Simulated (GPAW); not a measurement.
## Property calculation of AlNH₄

AlNH₄ (AlH2(NH2)), computed with RPBE/real-space grid, RKS, scalar-relativistic datasets (GPAW 26.7.0).

The geometry comes from this level: GFN2-xTB.

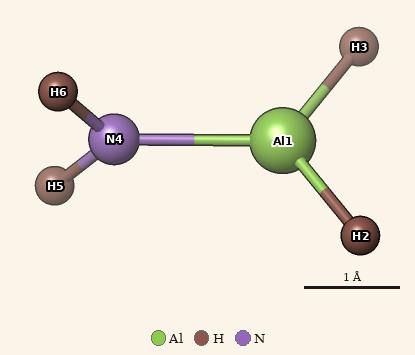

Fig. 1: The structure (ball-and-stick view, seen at a tilt; atoms are numbered from 1 in the order of the input). Sticks mark near contacts. Bond lengths as drawn: Al–H 1.54 Å, Al–N 1.78 Å and H–N 1.01 Å.

## The input (run.py)
```python
import numpy as np
from ase import Atoms
from ase.units import Debye
from gpaw import GPAW

# Geometry
mol = Atoms('AlHHNHH',
    positions=[[  0.411220,   0.709780,   0.004090],
               [  1.951140,   0.754090,   0.040220],
               [ -0.317540,   2.068550,  -0.020570],
               [ -0.477760,  -0.827010,  -0.006690],
               [ -0.803830,  -1.337930,  -0.819770],
               [ -0.763230,  -1.367490,   0.802720]])
mol.center(vacuum=4.5)

# GPAW settings
calc = GPAW(mode='fd', h=0.2, xc='RPBE', maxiter=100, txt='-')
mol.calc = calc

energy = mol.get_potential_energy()
print(f'Energy = {energy:.5f} eV')
forces = mol.get_forces()
print('Forces (eV/Ang)')
for symbol, f in zip(mol.symbols, forces):
    print(f'{symbol:2} {f[0]:9.4f} {f[1]:9.4f} {f[2]:9.4f}')
dipole = mol.get_dipole_moment() / Debye
print(f'Dipole                  {np.linalg.norm(dipole):.3f} D')
homo, lumo = calc.get_homo_lumo()
print(f'HOMO = {homo:.3f} eV')
print(f'LUMO: {lumo:.3f} eV')
print(f'Gap: {lumo - homo:.3f} eV')
```

Run on 1 thread of Arm Neoverse V2, 24 GiB of memory available, shared host.

Command:
```bash
OMP_NUM_THREADS=1 python run.py
```

## Log
```
__  _  _
 | _ |_)|_||  |
 |__||  | ||/\| - 26.7.0

units:  Angstrom and eV
cores:  1
OpenMP: False

Versions:
  Python: 3.12.14
  ASE:    3.29.0
  Numpy:  2.5.5
  Scipy:  1.18.1
  Libxc:  7.0.0

        _gpaw.cpython-312-aarch64-linux-gnu.so

Input parameters:
  mode=FD(),
  h=0.2,
  maxiter=100,
  xc=XC(name='RPBE')

Diagonalizing LCAO Hamiltonian
Converting LCAO to fd mode
         .----------------------------.
        /|                            |
       / |                            |
      /  |                            |
     /   |                            |
    /    |                            |
   /     |                            |
  /      |                            |
 *       |                            |
 |       |        H                   |
 |       |         Al  H              |
 |       |     HN                     |
 |       |                            |
 |       .-----H----------------------.
 |      /                            /
 |     /                            /
 |    /                            /
 |   /                            /
 |  /                            /
 | /                            /
 |/                            /
 *----------------------------*

Atoms  # Å, Bohr magnetons
|   | symbol |        x |        y |        z |    initial magnetic moments |
|---|--------|----------|----------|----------|-----------------------------|
| 0 |     Al | 5.715050 | 6.577270 | 5.323860 | ( 0.0000,  0.0000,  0.0000) |
| 1 |      H | 7.254970 | 6.621580 | 5.359990 | ( 0.0000,  0.0000,  0.0000) |
| 2 |      H | 4.986290 | 7.936040 | 5.299200 | ( 0.0000,  0.0000,  0.0000) |
| 3 |      N | 4.826070 | 5.040480 | 5.313080 | ( 0.0000,  0.0000,  0.0000) |
| 4 |      H | 4.500000 | 4.529560 | 4.500000 | ( 0.0000,  0.0000,  0.0000) |
| 5 |      H | 4.540600 | 4.500000 | 6.122490 | ( 0.0000,  0.0000,  0.0000) |

Unit cell  # Å
| periodic |         x |         y |         z |   lengths |    angles |
|----------|-----------|-----------|-----------|-----------|-----------|
|       no | 11.754970 |  0.000000 |  0.000000 | 11.754970 | 90.000000 |
|       no |  0.000000 | 12.436040 |  0.000000 | 12.436040 | 90.000000 |
|       no |  0.000000 |  0.000000 | 10.622490 | 10.622490 | 90.000000 |

Number of symmetries: 1
Symmetry operations  # r_c * U_cc + t_c -> r_c
|   | kind |            matrix            |
|---|------|------------------------------|
| 0 |  E   |  1, 0, 0,  0, 1, 0,  0, 0, 1 |

BZ-sampling:
  Number of BZ points: 1
  Number of IBZ points: 1

  Monkhorst-Pack size: [1, 1, 1]
  Monkhorst-Pack shift: [0, 0, 0]

K-points  # in reciprocal-cell coordinates
|   |                                coordinates |     weight |
|---|--------------------------------------------|------------|
| 0 | (  0.00000000,   0.00000000,   0.00000000) | 1.00000000 |

Uniform wave function grid shape: (np.int64(59), np.int64(63), np.int64(51))
Spin-components: 1 (collinear spins)
Bands:           12
Projectors:      22
Spin-degeneracy: 2
Datatype:        float64

  Storage: CPU
  Wave functions: 18_198_432 bytes (18_198_432 per core)

Parallelization:
  kpt:    1
  domain: 1
  band:   1

Density:
  Valence electrons: 12.0
  Components: 1
  Grid points: [60 64 52]
  Charge: 0.0  # |e|

Potential:
  Grid points: [60 64 52]

species:
  Al:
    name:    Aluminium
    Z:       13.0
    valence: 3
    core:    10
    charge:  0.0  # [|e|]
    file:    Al.RPBE.gz
    compensation charges:
      type: gauss
      rc: 0.34  # [Å]
      lmax: 2
    cutoffs:
      filter: 1.91  # [Å]
      core: 2.36  # [Å]
    projectors
    | kind |    occ | energy [eV] | rcut [Å] |
    |------|--------|-------------|----------|
    |   3s |  2.000 |      -7.732 |    1.085 |
    |   3p |  1.000 |      -2.717 |    1.085 |
    |    s |        |      19.479 |    1.085 |
    |    p |        |      24.495 |    1.085 |
    |    d |        |       0.000 |    1.085 |

    Using partial waves for Al as LCAO basis

  H:
    name:    Hydrogen
    Z:       1.0
    valence: 1
    core:    0
    charge:  0.0  # [|e|]
    file:    H.RPBE.gz
    compensation charges:
      type: gauss
      rc: 0.15  # [Å]
      lmax: 2
    cutoffs:
      filter: 0.85  # [Å]
      core: 0.53  # [Å]
    projectors
    | kind |    occ | energy [eV] | rcut [Å] |
    |------|--------|-------------|----------|
    |   1s |  1.000 |      -6.572 |    0.476 |
    |    s |        |      20.639 |    0.476 |
    |    p |        |       0.000 |    0.476 |

    Using partial waves for H as LCAO basis

  N:
    name:    Nitrogen
    Z:       7.0
    valence: 5
    core:    2
    charge:  0.0  # [|e|]
    file:    N.RPBE.gz
    compensation charges:
      type: gauss
      rc: 0.18  # [Å]
      lmax: 2
    cutoffs:
      filter: 1.11  # [Å]
      core: 0.96  # [Å]
    projectors
    | kind |    occ | energy [eV] | rcut [Å] |
    |------|--------|-------------|----------|
    |   2s |  2.000 |     -18.658 |    0.603 |
    |   2p |  3.000 |      -7.050 |    0.529 |
    |    s |        |       8.553 |    0.603 |
    |    p |        |      20.161 |    0.529 |
    |    d |        |       0.000 |    0.577 |

    Using partial waves for N as LCAO basis

Reference energy: -8140.952580  # eV

eigensolver:
  PPCG
  Converge bands: occupied
  niter=2

density mixing:
  MSR1-Mixer
  Pratt-step length: 0.05
  Maximum mixing coefficient: 0.75
  Old densities: 10
  SVD Regularization: 0.005
  Good broyden scale: 1.0
  Trust region scale: 1.0
  Backstep threshold: 4.0
  History deletion threshold: 6.0
  Fourier metric: weight=20.0, sigma=0.015

occupation numbers:
  # Zero width

FastPoissonSolver using
    Stencil: 6*3+1=19 point O(h^6) finite-difference Laplacian
    FFT axes: []
    FST axes: [np.int64(2), np.int64(0), np.int64(1)]

xc functional:
  name: RPBE with 2 nearest neighbor stencil
interpolation: tri-quintic # 5. degree polynomial

Initialization done in: 1.194 s

convergence criteria:
- Maximum [total energy] change in last 3 cyles: 0.0005 eV / valence electron
- Maximum integral of absolute [dens]ity change: 0.0001 electrons / valence electron
- Maximum integral of absolute [eigenst]ate change: 4e-08 eV^2 / valence electron
maximum number of iterations: 100

SCF iterations
|iter     |     time |      energy | eigst |  dens |
|---------|----------|-------------|-------|-------|
|iter:   1| 00:00:01 |  -29.113597 | +1.09 |       |
|iter:   2| 00:00:02 |  -28.269217 | -0.06 | -0.45 |
|iter:   3| 00:00:03 |  -24.927189 | +0.44 | -0.49 |
|iter:   4| 00:00:04 |  -24.883306 | +0.01 | -1.11 |
|iter:   5| 00:00:04 |  -24.876748 | -1.16 | -1.47 |
|iter:   6| 00:00:05 |  -24.878770 | -2.03 | -2.02 |
|iter:   7| 00:00:06 |  -24.879164c| -2.78 | -2.47 |
|iter:   8| 00:00:07 |  -24.879178c| -3.72 | -3.23 |
|iter:   9| 00:00:08 |  -24.879180c| -4.41 | -3.66 |
|iter:  10| 00:00:08 |  -24.879181c| -5.10 | -4.23c|
|iter:  11| 00:00:09 |  -24.879181c| -5.78 | -4.64c|
|iter:  12| 00:00:10 |  -24.879181c| -6.36 | -5.08c|
|iter:  13| 00:00:11 |  -24.879181c| -7.02 | -5.38c|
|iter:  14| 00:00:11 |  -24.879181c| -7.59c| -5.87c|

Converged in 14 steps
SCF loop duration: 10.458 s (0.747 s/step)
Energy contributions relative to reference atoms: (reference = -8140.952580)

Energy contributions:
  Kinetic:          31.832609
  Coulomb:         -32.565898
  Zero:              0.511268
  External:          0.000000
  Xc:              -24.657160
  Entropy:           0.000000
  Spinorbit:         0.000000
  ----------------------------
  Free energy:     -24.879181
  Extrapolated:    -24.879181

dipole moment: (-0.123817, -0.213662, -0.001471)  # |e|*Ang

Fermi level: -3.695
Eigenvalues  # (at kpt = [0.000, 0.000, 0.000])
| band index |      eig [eV] | occ [0-2] |
|------------|---------------|-----------|
|          0 |       -20.251 |     2.000 |
|          1 |       -11.342 |     2.000 |
|          2 |       -10.678 |     2.000 |
|          3 |        -8.348 |     2.000 |
|          4 |        -7.179 |     2.000 |
|          5 |        -5.446 |     2.000 |
|          6 |        -1.945 |     0.000 |
|          7 |        -0.837 |     0.000 |
|          8 |         0.487 |     0.000 |
|          9 |         0.651 |     0.000 |
|         10 |         0.815 |     0.000 |
|         11 |         0.913 |     0.000 |

Gap: 3.500 eV
Transition (v -> c):
  (s=0, k=0, n=5, [0.00, 0.00, 0.00]) -> (s=0, k=0, n=6, [0.00, 0.00, 0.00])
No difference between direct/indirect transitions
vacuum-level: 0.000  # V
Energy = -24.87918 eV

Forces  # eV/Ang
|        x |        y |        z |
|----------|----------|----------|
| -0.05250 | -0.05095 | -0.00631 |  # Al   0
|  0.89754 | -0.02797 |  0.05560 |  # H    1
| -0.46634 |  0.74577 | -0.04424 |  # H    2
| -0.28985 | -0.70312 |  0.00337 |  # N    3
| -0.00923 |  0.07989 | -0.16781 |  # H    4
|  0.08171 |  0.04117 |  0.15784 |  # H    5

Force computation time: 0.035  # s
Forces (eV/Ang)
Al   -0.0525   -0.0509   -0.0063
H     0.8975   -0.0280    0.0556
H    -0.4663    0.7458   -0.0442
N    -0.2899   -0.7031    0.0034
H    -0.0092    0.0799   -0.1678
H     0.0817    0.0412    0.1578
Dipole                  1.186 D
HOMO = -5.446 eV
LUMO: -1.945 eV
Gap: 3.500 eV
```

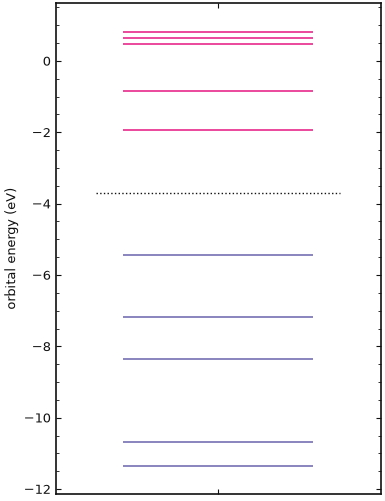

Fig. 2: Orbital energies near the frontier; the dotted line parts filled from empty levels, and levels within 0.02 eV of each other stand side by side. Highest filled −5.45 eV, lowest empty −1.95 eV, 3.50 eV apart.

## Summary

- outcome: converged
- energy relative to the program's reference atoms: −24.8792 eV
- largest force: 0.900 eV/Å
- HOMO: −5.45 eV
- LUMO: −1.95 eV
- dipole moment: 1.19 D
- wall time: 12 s
- peak memory: 0.5 GiB
